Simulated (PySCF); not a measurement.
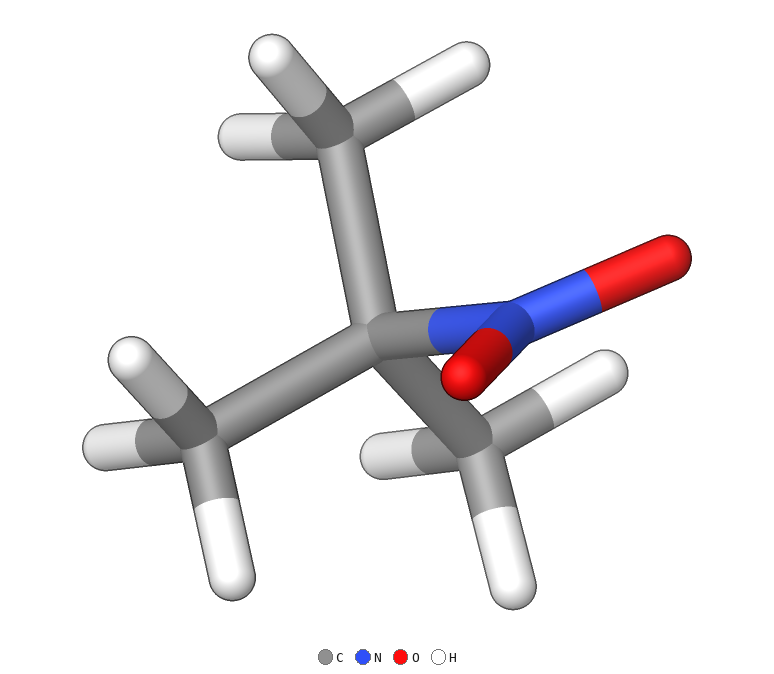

Rendered structure (stick style). Every bond is drawn as one stick, whatever its order.

The computed structure is the end point of a PBE0-D3(BJ)/def2-TZVP optimisation. No frequency run is at hand to confirm it as a minimum.

Identify the structure.

The molecule is C₄H₉NO₂. Its SMILES string is `CC(C)(C)[N+](=O)[O-]`. It has no ring. Coordination: 4 C tetrahedral; 1 N trigonal planar.

The PBE0-D3(BJ)/def2-TZVP geometry optimisation behind this (16 atoms in its input) took 6.6 min of wall time on one thread of Arm Neoverse V1, with a peak memory of 1.3 GiB. The host was shared with other jobs, which can slow a run.
